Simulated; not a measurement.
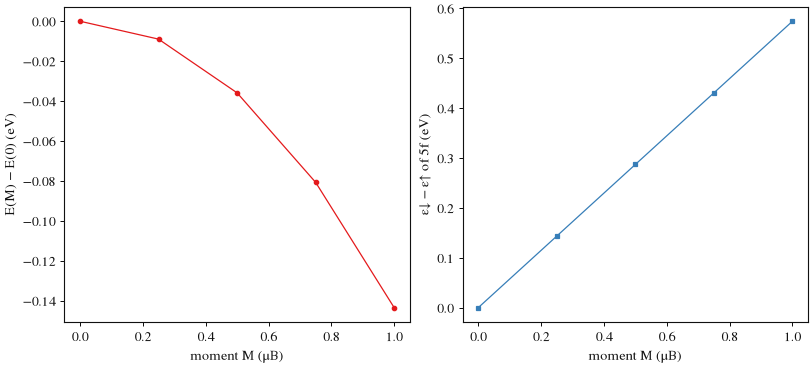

For No³⁺ in [Rn] 5f13, the spin moment of the 5f shell is fixed at a series of values. All numbers are computed, not measured: scalar-relativistic Kohn-Sham, LDA (Slater exchange, Perdew-Wang correlation), spin-polarised, spherical densities, finite nucleus (the in-house radial solver). The plot shows the energy and the exchange splitting.

> Describe both curves.

The energy falls with the moment, to −0.144 eV at M = 1 μB, the largest moment run; with one electron or hole in the shell the exact energy would hardly depend on M, so most of the fall is the functional's fractional-spin error. A fit E = −I M²/4 gives an exchange integral I of about 0.57 eV, and the exchange splitting grows nearly in proportion to M, to 0.574 eV (0.57 eV per μB).

Timing: 5 timed runs behind this took 0.43 s of wall time each, on one thread (processor not recorded).
